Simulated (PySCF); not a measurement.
## Electronic structure of C8H6N2S in real space

The calculation's input:

```
{"job": {"kind": "nmr", "xc": "PBE0", "basis": "pcSseg-1"}, "charge": 0, "multiplicity": 1}
C     -2.663904    -0.000390    -0.006546
C     -2.019535     0.867007     0.860815
C     -0.640120     0.906794     0.904044
C      0.121634     0.077909     0.077557
C      1.565632     0.123854     0.126034
C      2.506019    -0.594356    -0.594384
N      3.767920    -0.288343    -0.285433
N      3.900607     0.593188     0.600613
S      2.457593     1.166882     1.175135
C     -0.538609    -0.792641    -0.793132
C     -1.918718    -0.828180    -0.830782
H     -3.742417    -0.031442    -0.039880
H     -2.594968     1.514473     1.505602
H     -0.139536     1.583799     1.581543
H      2.317087    -1.339192    -1.343208
H      0.030980    -1.441419    -1.439765
H     -2.416662    -1.505914    -1.508120
```

Command:

```sh
OMP_NUM_THREADS=1 python probes_run.py task.json out
```

Geometry: GFN2-xTB.

Theory: PBE0/pcSseg-1, SCF density, gas phase, non-relativistic in PySCF.

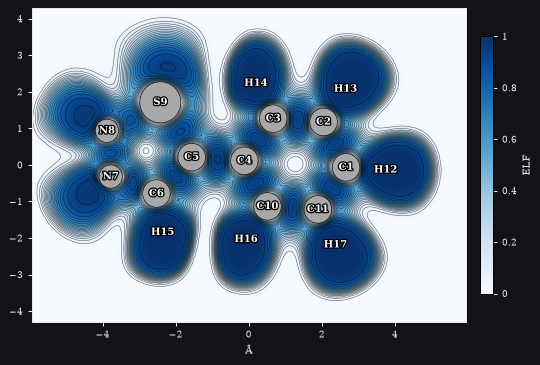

Figure 1. Electron localisation function on the molecular plane. Grey discs cover the atomic cores.

What does the map show?

Atoms in the plane: C, N, S and H. N–N (1.26 Å): the ELF peaks at about 0.90 between the atoms; localised, covalent bonding. C–N (1.33 Å): the ELF peaks at about 0.90 between the atoms (a covalent bond). C–C (1.38 Å): the ELF peaks at about 0.95 between the atoms: a covalent bond. S–N (1.66 Å): the ELF peaks at about 0.85 between the atoms; a covalent bond. C–S (1.73 Å): the ELF peaks at about 0.90 between the atoms, as expected for localised, covalent bonding. The ELF also peaks beside N7, N8 and S9, away from the bonds: lone-pair regions.

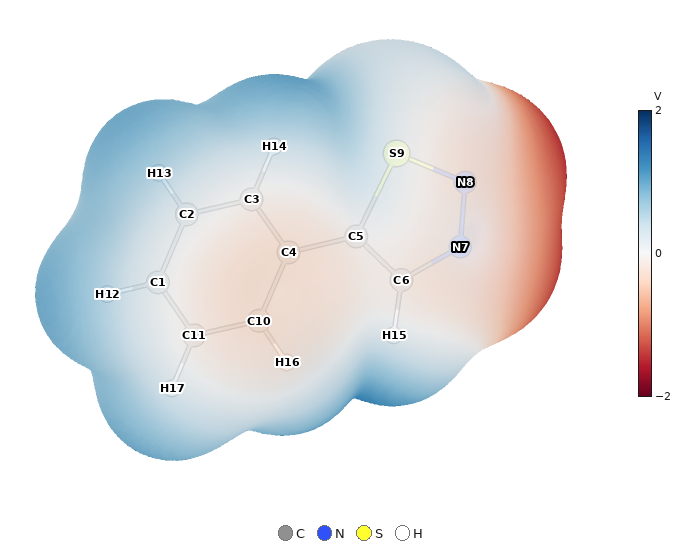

Figure 2. The molecular electrostatic potential painted on the density surface at 0.001 e/bohr³, seen at a tilt; the colour scale runs from red (negative) to blue (positive).

Where is the surface potential most negative and most positive?

The most negative region (about −1.6 V) lies over N7 and N8, the most positive (about +1.3 V) over H15 and H16.

What dipole moment does the calculation give?

Its dipole moment is 4.72 D.

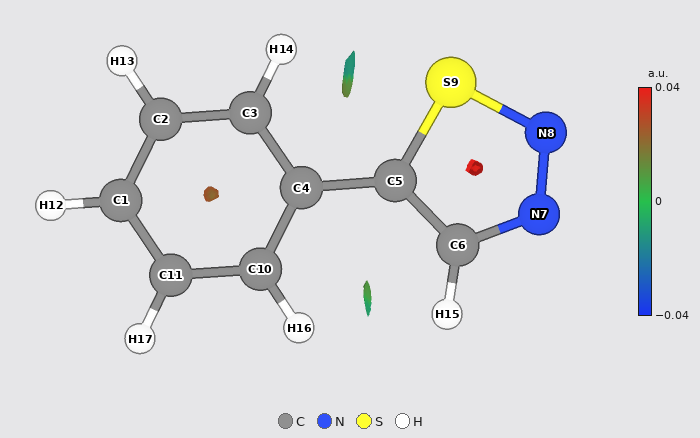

Figure 3. Non-covalent interaction (NCI) plot: the surface where the reduced density gradient is 0.4, for densities under 0.05 a.u., coloured by sign(λ₂)ρ; seen across its widest extent.

Identify the weak interactions.

Between H14 and C3 on one side and S9 and C5 on the other: a weak contact, attractive (blue-green) on one side and crowded (olive to red) on the other; near H16, H15 and C6: mostly steric crowding (olive to red); inside the ring or cage of C1, C2, C3, C4, C10 and C11: steric crowding (red); inside the ring or cage of C5, C6, N7, N8 and S9: steric crowding (red).

Timing: the PBE0/pcSseg-1 NMR shielding run behind this (17 atoms in its input) needed 52 s (wall time) on one thread of Arm Neoverse V1, with a peak memory of 1 GiB. The host was shared with other jobs, which can slow a run.
